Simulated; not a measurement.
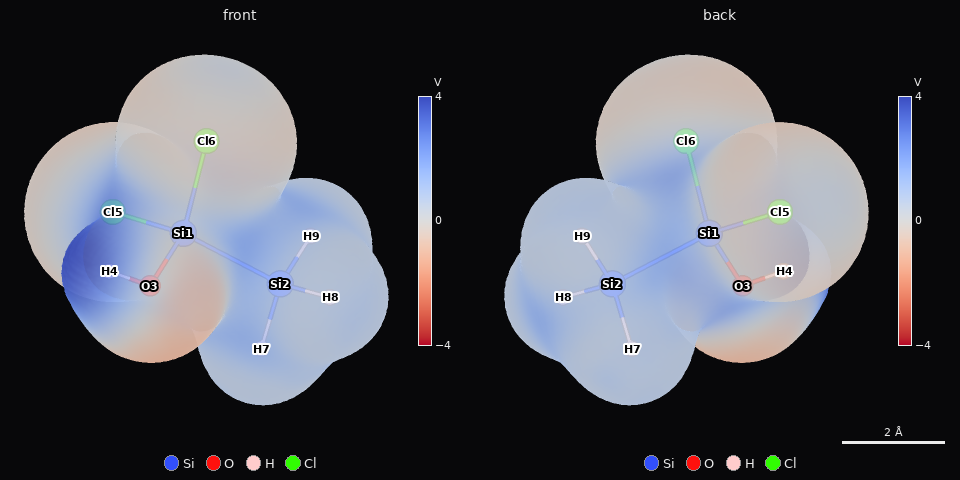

The picture shows: Cl$_{2}$H$_{4}$OSi$_{2}$. The molecular electrostatic potential painted on the density surface at 0.004 e/bohr³, seen from the front and from behind; the colour scale runs from red (negative) to blue (positive).

Method: RKS r2SCAN-D4/6-31G* in the program.

The calculation's input:

```
crystal:
  periodic: [false, false, false]
  atoms:
    - { symbol: Si, position_ang: [-0.685746, -0.761338, -0.052371] }
    - { symbol: Si, position_ang: [0.511638, 1.069791, 0.466758] }
    - { symbol: O, position_ang: [0.092122, -1.305634, -1.409461] }
    - { symbol: H, position_ang: [0.919902, -0.804406, -1.485176] }
    - { symbol: Cl, position_ang: [-2.65272, -0.394007, -0.525616] }
    - { symbol: Cl, position_ang: [-0.665006, -2.208847, 1.415688] }
    - { symbol: H, position_ang: [0.35685, 2.046701, -0.649575] }
    - { symbol: H, position_ang: [1.942389, 0.638479, 0.474878] }
    - { symbol: H, position_ang: [0.180672, 1.719262, 1.764875] }
basis:
  gaussian: { orbitals: "6-31G*" }
hamiltonian:
  xc: r2scan
  dispersion: d4
relax:
  f_tol: 0.03
  max_steps: 50
output:
  orbitals: {}
```

Run with:

```sh
dft run input.yaml --threads 2 --pin off --max-ram 3072MiB --backend cpu --events-out ev --progress --plain --runs-dir out
```

The fields are those of the relaxed geometry.

Describe the electrostatic potential map.

The most negative region (about −1.1 V) lies over O3, the most positive (about +3.9 V) over H4. Cl5 shows a σ-hole: about +0.3 V at the tip opposite its bond, against about −0.2 V on its flanks. Cl6 shows a σ-hole: about +0.3 V at the tip opposite its bond, against about −0.2 V on its flanks. O3 is a likely acceptor of a hydrogen bond.

Cost: the r2SCAN-D4/6-31G* relaxation behind this (9 atoms in its input) took 2.2 min on 2 threads of Arm Neoverse V1, with a peak memory of 0.17 GiB. The host was shared, so the time is rough. The program was a development build.
